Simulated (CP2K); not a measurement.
# CH3NOSi (SMILES O[SiH]1C=N1): AM1

Aim: the vertical singlet–triplet gap of CH3NOSi at AM1, from 2 runs. 

The calculation is run with CP2K 2026.2.

2 further runs of the same task are left out: 1 that didn't finish, 1 set aside as unsound or not needed.

**1. Starting point**

CH3NOSi: 7 atoms, total charge 0, spin state singlet. SMILES: `O[SiH]1C=N1`. The coordinates come from a GFN2-xTB relaxation. This is one conformer, not always the lowest.

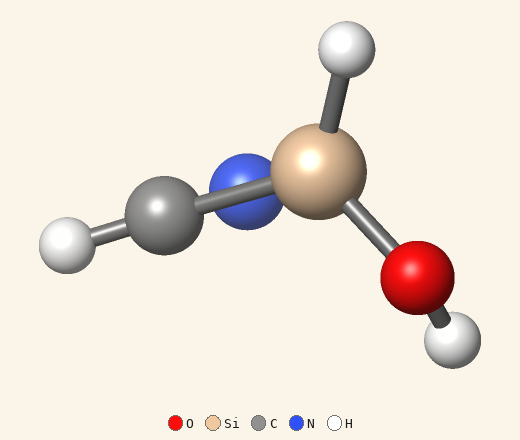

Viewed from a chosen angle; oxygen red, silicon light orange, carbon grey, nitrogen blue, hydrogen white.

**2. A single-point energy at AM1**

The input, molecule.xyz:

```xyz
7

O     -0.795380     1.050730    -1.142160
Si    -0.012640     0.585910     0.201110
C      0.837940    -1.025610     0.305630
N     -0.320500    -1.044530     0.879160
H     -1.549940     0.562650    -1.464900
H      0.309560     1.714790     1.018020
H      1.530960    -1.843960     0.203130
```

The input, run.inp:

```
&GLOBAL
 PROJECT run
 RUN_TYPE ENERGY
 PRINT_LEVEL MEDIUM
&END GLOBAL

&FORCE_EVAL
 METHOD QS
 &DFT
  CHARGE 0
  MULTIPLICITY 1
  ! Quickstep
  &QS
   METHOD AM1
   EPS_DEFAULT 1.0E-10
   &SE
    &COULOMB
     CUTOFF [angstrom] 50
     RC_RANGE [angstrom] 0
    &END COULOMB
    &EXCHANGE
     CUTOFF [angstrom] 50
     RC_RANGE [angstrom] 0
    &END EXCHANGE
   &END SE
  &END QS
  ! no periodic images
  &POISSON
   PERIODIC NONE
   POISSON_SOLVER ANALYTIC
  &END POISSON
  &SCF
   SCF_GUESS ATOMIC
   EPS_SCF 1.0E-06
   MAX_SCF 100
   ADDED_MOS 4
   &DIAGONALIZATION
    ALGORITHM STANDARD
   &END DIAGONALIZATION
   &MIXING
    METHOD DIRECT_P_MIXING
    ALPHA 0.4
   &END MIXING
  &END SCF
  &PRINT
   &MOMENTS
    PERIODIC F
    REFERENCE COM
    MAX_MOMENT 1
   &END MOMENTS
   &MO ON
    ENERGIES T
    OCCUPATION_NUMBERS T
    NDIGITS 6
    &EACH
     QS_SCF 0
    &END EACH
    ADD_LAST NUMERIC
   &END MO
   &HIRSHFELD OFF
   &END HIRSHFELD
  &END PRINT
 &END DFT
 ! atoms, cell and kinds
 &SUBSYS
  ! vacuum box
  &CELL
   ABC [angstrom] 13.1 13.6 12.5
   PERIODIC NONE
  &END CELL
  &TOPOLOGY
   COORD_FILE_NAME molecule.xyz
   COORD_FILE_FORMAT XYZ
   &CENTER_COORDINATES
   &END CENTER_COORDINATES
  &END TOPOLOGY
 &END SUBSYS
&END FORCE_EVAL
```

Command:

```
$ OMP_NUM_THREADS=1 cp2k.psmp run.inp > run.out
```

Output:

```text
CP2K| version string:                                       CP2K version 2026.2
 CP2K| Input file name                                                   run.inp

 GLOBAL| Basis set file name                                           BASIS_SET
 GLOBAL| Potential file name                                           POTENTIAL
 GLOBAL| Coordinate file name                                       molecule.xyz
 GLOBAL| Method name                                                        CP2K
 GLOBAL| Project name                                                        run
 GLOBAL| Run type                                                         ENERGY
 GLOBAL| FFT library                                                       FFTW3
 GLOBAL| Diagonalization library                                       ScaLAPACK
 GLOBAL| Global print level                                               MEDIUM
 GLOBAL| Total number of message passing processes                             1
 GLOBAL| Number of threads for this process                                    1
 GLOBAL| CPU model name                                                  UNKNOWN

 CELL| Volume [angstrom^3]:                                          2227.000000
 CELL| Vector a [angstrom]:      13.100     0.000     0.000   |a| =    13.100000
 CELL| Vector b [angstrom]:       0.000    13.600     0.000   |b| =    13.600000
 CELL| Vector c [angstrom]:       0.000     0.000    12.500   |c| =    12.500000
 CELL| Angle (b,c), alpha [degree]:                                    90.000000
 CELL| Angle (a,c), beta  [degree]:                                    90.000000
 CELL| Angle (a,b), gamma [degree]:                                    90.000000
 CELL| Numerically orthorhombic:                                             YES
 CELL| Periodicity                                                          NONE

 GENERATE|  Preliminary Number of Bonds generated:                             0
 GENERATE|  Achieved consistency in connectivity generation.

                                   2008 - 2015

 SEMIEMPIRICAL|                             Coulomb Integral cutoff/taper values
 SEMIEMPIRICAL| Cutoff [a.u.]                                             94.486
 SEMIEMPIRICAL| Taper  [a.u.]                                             94.486
 SEMIEMPIRICAL| Range  [a.u.]                                              0.000

 SEMIEMPIRICAL|                            Exchange Integral cutoff/taper values
 SEMIEMPIRICAL| Cutoff [a.u.]                                             94.486
 SEMIEMPIRICAL| Taper  [a.u.]                                             94.486
 SEMIEMPIRICAL| Range  [a.u.]                                              0.000

 ATOMIC KIND INFORMATION

  1. Atomic kind: O                                     Number of atoms:       1

     Orbital Basis Set                                             Oxygen_STO-6G

       Number of orbital shell sets:                                           2
       Number of orbital shells:                                               2
       Number of primitive Cartesian functions:                               12
       Number of Cartesian basis functions:                                    4
       Number of spherical basis functions:                                    4
       Norm type:                                                              2

     AE Potential information for                                         Oxygen
       Gaussian exponent of the core charge distribution:               3.753049
       Electronic configuration (s p d ...):                       2   4   0   0

  2. Atomic kind: Si                                    Number of atoms:       1

     Orbital Basis Set                                            Silicon_STO-6G

       Number of orbital shell sets:                                           2
       Number of orbital shells:                                               2
       Number of primitive Cartesian functions:                               12
       Number of Cartesian basis functions:                                    4
       Number of spherical basis functions:                                    4
       Norm type:                                                              2

     AE Potential information for                                        Silicon
       Gaussian exponent of the core charge distribution:               1.623245
       Electronic configuration (s p d ...):                       2   2   0   0

  3. Atomic kind: C                                     Number of atoms:       1

     Orbital Basis Set                                             Carbon_STO-6G

       Number of orbital shell sets:                                           2
       Number of orbital shells:                                               2
       Number of primitive Cartesian functions:                               12
       Number of Cartesian basis functions:                                    4
       Number of spherical basis functions:                                    4
       Norm type:                                                              2

     AE Potential information for                                         Carbon
       Gaussian exponent of the core charge distribution:               3.373250
       Electronic configuration (s p d ...):                       2   2   0   0

  4. Atomic kind: N                                     Number of atoms:       1

     Orbital Basis Set                                           Nitrogen_STO-6G

       Number of orbital shell sets:                                           2
       Number of orbital shells:                                               2
       Number of primitive Cartesian functions:                               12
       Number of Cartesian basis functions:                                    4
       Number of spherical basis functions:                                    4
       Norm type:                                                              2

     AE Potential information for                                       Nitrogen
       Gaussian exponent of the core charge distribution:               3.555556
       Electronic configuration (s p d ...):                       2   3   0   0

  5. Atomic kind: H                                     Number of atoms:       3

     Orbital Basis Set                                           Hydrogen_STO-6G

       Number of orbital shell sets:                                           1
       Number of orbital shells:                                               1
       Number of primitive Cartesian functions:                                6
       Number of Cartesian basis functions:                                    1
       Number of spherical basis functions:                                    1
       Norm type:                                                              2

     AE Potential information for                                       Hydrogen
       Gaussian exponent of the core charge distribution:              12.500000
       Electronic configuration (s p d ...):                       1   0   0   0

 MOLECULE KIND INFORMATION

 All atoms are their own molecule, skipping detailed information

 TOTAL NUMBERS AND MAXIMUM NUMBERS

  Total number of            - Atomic kinds:                                   5
                             - Atoms:                                          7
                             - Shell sets:                                    11
                             - Shells:                                        11
                             - Primitive Cartesian functions:                 66
                             - Cartesian basis functions:                     19
                             - Spherical basis functions:                     19

  Maximum angular momentum of the orbital basis functions:                     1

 MODULE QUICKSTEP: ATOMIC COORDINATES IN ANGSTROM

   Atom Kind Element         X             Y             Z       Z(eff)     Mass
      1    1 O     8      5.764110      7.915315      5.331280   6.0000  15.9994
      2    2 Si   14      6.546850      7.450495      6.674550   4.0000  28.0855
      3    3 C     6      7.397430      5.838975      6.779070   4.0000  12.0107
      4    4 N     7      6.238990      5.820055      7.352600   5.0000  14.0067
      5    5 H     1      5.009550      7.427235      5.008540   1.0000   1.0079
      6    5 H     1      6.869050      8.579375      7.491460   1.0000   1.0079
      7    5 H     1      8.090450      5.020625      6.676570   1.0000   1.0079

 SCF PARAMETERS         Density guess:                                    ATOMIC
                        --------------------------------------------------------
                        max_scf:                                             100
                        max_scf_history:                                       0
                        max_diis:                                              4
                        --------------------------------------------------------
                        eps_scf:                                        1.00E-06
                        eps_scf_history:                                0.00E+00
                        eps_diis:                                       1.00E-01
                        eps_eigval:                                     1.00E-05
                        --------------------------------------------------------
                        level_shift [a.u.]:                             0.000000
                        added MOs                                         4    0
                        --------------------------------------------------------
                        Mixing method:                           DIRECT_P_MIXING
                        --------------------------------------------------------
                        No outer SCF

 PW_GRID| Information for grid number                                          1
 PW_GRID| Cutoff [a.u.]                                                      1.0
 PW_GRID| spherical cutoff:                                                   NO
 PW_GRID|   Bounds   1             -6       5                Points:          12
 PW_GRID|   Bounds   2             -6       5                Points:          12
 PW_GRID|   Bounds   3             -6       5                Points:          12
 PW_GRID| Volume element (a.u.^3)   8.697         Volume (a.u.^3)     15028.5411
 PW_GRID| Grid span                                                    FULLSPACE

 POISSON| Solver                                                        ANALYTIC
 POISSON| Periodicity                                                       NONE

 Extrapolation method: initial_guess

 Number of electrons:                                                         22
 Number of occupied orbitals:                                                 11
 Number of molecular orbitals:                                                15

 Number of orbital functions:                                                 19
 Number of independent orbital functions:                                     19

 SCF WAVEFUNCTION OPTIMIZATION

  Step     Update method      Time    Convergence         Total energy    Change
  ------------------------------------------------------------------------------
     1 P_Mix/Diag. 0.40E+00    0.0     0.67341758       -23.3793029028 -2.34E+01
     2 P_Mix/Diag. 0.40E+00    0.0     0.42929591       -25.1235655280 -1.74E+00
     3 P_Mix/Diag. 0.40E+00    0.0     0.26341899       -26.3876677721 -1.26E+00
     4 P_Mix/Diag. 0.40E+00    0.0     0.16042518       -27.2294608631 -8.42E-01
     5 P_Mix/Diag. 0.40E+00    0.0     0.10115580       -27.7663688858 -5.37E-01
     6 P_Mix/Diag. 0.40E+00    0.0     0.06402625       -28.1008019872 -3.34E-01
     7 DIIS/Diag.  0.69E-02    0.0     0.05353076       -28.3063045207 -2.06E-01
     8 DIIS/Diag.  0.77E-03    0.0     0.00284190       -28.6235433480 -3.17E-01
     9 DIIS/Diag.  0.95E-03    0.0     0.01093422       -28.6235277906  1.56E-05
    10 DIIS/Diag.  0.31E-02    0.0     0.01006755       -28.6232402269  2.88E-04
    11 DIIS/Diag.  0.33E-02    0.0     0.00789978       -28.6234834603 -2.43E-04
    12 DIIS/Diag.  0.85E-04    0.0     0.00024021       -28.6235553922 -7.19E-05
    13 DIIS/Diag.  0.35E-04    0.0     0.00014515       -28.6235554810 -8.88E-08
    14 DIIS/Diag.  0.83E-05    0.0     0.00002321       -28.6235555014 -2.04E-08
    15 DIIS/Diag.  0.25E-05    0.0     0.00001520       -28.6235555022 -7.61E-10
    16 DIIS/Diag.  0.69E-06    0.0     0.00000533       -28.6235555023 -1.28E-10
    17 DIIS/Diag.  0.27E-06    0.0     0.00000095       -28.6235555023 -1.64E-11

  *** SCF run converged in    17 steps ***

  Core-core repulsion energy [eV]:                           1200.02687729077184
  Core Hamiltonian energy [eV]:                             -1277.65658116946565
  Two-electron integral energy [eV]:                        -1402.51370446754368
  Electronic energy [eV]:                                   -1978.91343340323738

  Total energy [eV]:                                         -778.88655611246554

  Atomic reference energy [eV]:                               778.88574108324440
  Heat of formation [kcal/mol]:                                -0.01879502182747

 MO| EIGENVALUES AND OCCUPATION NUMBERS
 MO|
 MO|  Index      Eigenvalue [a.u.]        Eigenvalue [eV]             Occupation
 MO|      1              -1.353159             -36.821329               2.000000
 MO|      2              -1.335252             -36.334049               2.000000
 MO|      3              -0.786455             -21.400521               2.000000
 MO|      4              -0.706107             -19.214150               2.000000
 MO|      5              -0.599599             -16.315927               2.000000
 MO|      6              -0.549843             -14.962003               2.000000
 MO|      7              -0.541164             -14.725814               2.000000
 MO|      8              -0.503617             -13.704117               2.000000
 MO|      9              -0.468484             -12.748088               2.000000
 MO|     10              -0.435150             -11.841038               2.000000
 MO|     11              -0.333254              -9.068302               2.000000
 MO|     12               0.008415               0.228992               0.000000
 MO|     13               0.027758               0.755340               0.000000
 MO|     14               0.038097               1.036665               0.000000
 MO|     15               0.049077               1.335453               0.000000
 MO| Sum:                                                              22.000000
 MO| E(Fermi):           -0.333254 a.u.         -9.068302 eV
 MO| Band gap:            0.341669 a.u.          9.297294 eV

 POPULATION ANALYSIS

  # Atom   Element   Kind        Atomic population                    Net charge
       1      O         1                 6.625986                     -0.625986
       2      Si        2                 2.822960                      1.177040
       3      C         3                 4.423553                     -0.423553
       4      N         4                 5.360781                     -0.360781
       5      H         5                 0.741798                      0.258202
       6      H         5                 1.201398                     -0.201398
       7      H         5                 0.823524                      0.176476
 # Total charge                          22.000000                     -0.000000

 SE_DIPOLE| Dipole type                                             non-periodic
 SE_DIPOLE| Moment [a.u.]          -0.18685900      -0.22576190       0.29509677
 SE_DIPOLE| Moment [Debye]         -0.47494816      -0.57382946       0.75006111
 SE_DIPOLE| Derivative [a.u.]       0.00000000       0.00000000       0.00000000

 ENERGY| Total FORCE_EVAL ( QS ) energy [hartree]            -28.623555502297656

 MEMORY| Estimated peak process memory [MiB]                                 138

 -------------------------------------------------------------------------------
 ----                             MULTIGRID INFO                            ----
 -------------------------------------------------------------------------------
 total grid count     :          2970              cutoff [a.u.]            1.00

 -------------------------------------------------------------------------------
 -                                                                             -
 -                                T I M I N G                                  -
 -                                                                             -
 -------------------------------------------------------------------------------
 SUBROUTINE                       CALLS  ASD         SELF TIME        TOTAL TIME
                                MAXIMUM       AVERAGE  MAXIMUM  AVERAGE  MAXIMUM
 CP2K                                 1  1.0    0.004    0.004    0.051    0.051
 qs_energies                          1  2.0    0.000    0.000    0.038    0.038
 scf_env_do_scf                       1  3.0    0.000    0.000    0.036    0.036
 scf_env_do_scf_inner_loop           17  4.0    0.001    0.001    0.036    0.036
 qs_scf_new_mos                      17  5.0    0.000    0.000    0.025    0.025
 calculate_dm_sparse                 17  6.0    0.000    0.000    0.016    0.016
 cp_dbcsr_plus_fm_fm_t               17  7.0    0.000    0.000    0.015    0.015
 dbcsr_multiply_generic              17  8.0    0.001    0.001    0.012    0.012
 qs_ks_update_qs_env                 17  5.0    0.000    0.000    0.007    0.007
 rebuild_ks_matrix                   17  6.0    0.000    0.000    0.007    0.007
 build_se_fock_matrix                17  7.0    0.000    0.000    0.007    0.007
 make_m2s                            34  9.0    0.000    0.000    0.006    0.006
 qs_init_subsys                       1  2.0    0.001    0.001    0.006    0.006
 build_fock_matrix_coulomb           17  8.0    0.001    0.001    0.005    0.005
 dbcsr_finalize                     302 10.2    0.001    0.001    0.004    0.004
 -------------------------------------------------------------------------------

 -------------------------------------------------------------------------------
```

Wall time 0.48 s (1 thread of Arm Neoverse N1, shared host); peak memory 0.14 GiB.

(Part 1 of 2 ends here.)
